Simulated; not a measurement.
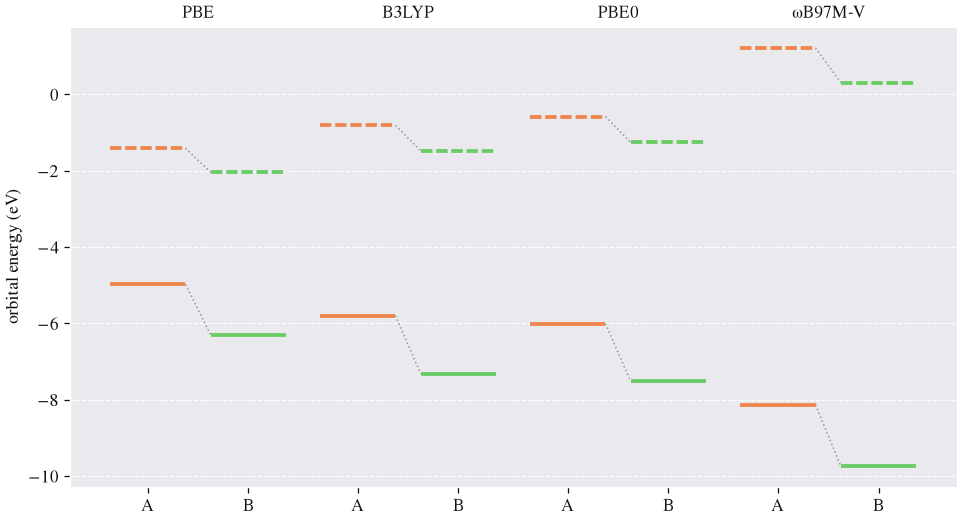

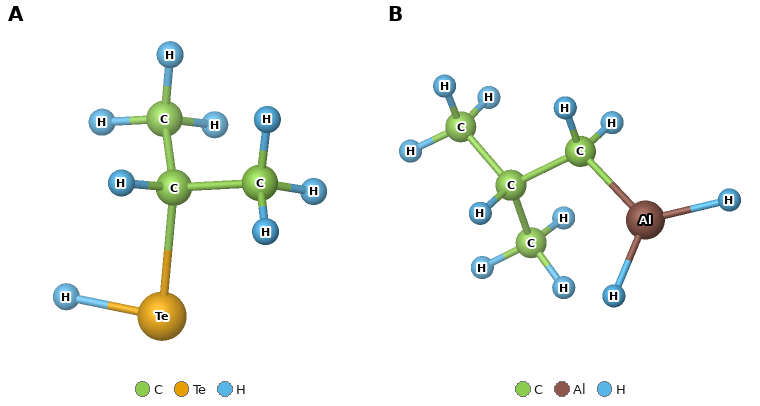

One change: A, C₃H₈Te (SMILES CC(C)[TeH]), becomes B, C₄H₁₁Al (SMILES CC(C)[CH2][AlH2]). TeH on C is replaced by CH₄Al (bound through C). HOMO (solid) and LUMO (dashed) computed in def2-TZVPP at PBE0-D4/def2-TZVP geometries, both minima by their frequencies, gas phase. Empty levels above zero depend strongly on the basis.

What does the change do to HOMO and LUMO?

Answer. PBE: the HOMO falls by 1.32 eV, the LUMO falls by 0.63 eV, and the separation goes from 3.56 to 4.26 eV. B3LYP: the HOMO falls by 1.52 eV, the LUMO falls by 0.66 eV, and the separation goes from 4.98 to 5.84 eV. PBE0: the HOMO falls by 1.51 eV, the LUMO falls by 0.68 eV, and the separation goes from 5.43 to 6.26 eV. ωB97M-V: the HOMO falls by 1.60 eV, the LUMO falls by 0.91 eV, and the separation goes from 9.35 to 10.04 eV.

Do the functionals agree on the effect?

Answer. They agree on the direction for both levels; the HOMO shift lies between −1.60 and −1.32 eV and the LUMO shift between −0.91 and −0.63 eV, while the separations themselves differ by up to 5.8 eV between functionals.

Note: core potentials past krypton; spin-orbit coupling is left out, and with Te it can shift these values; one conformer of each flexible molecule.
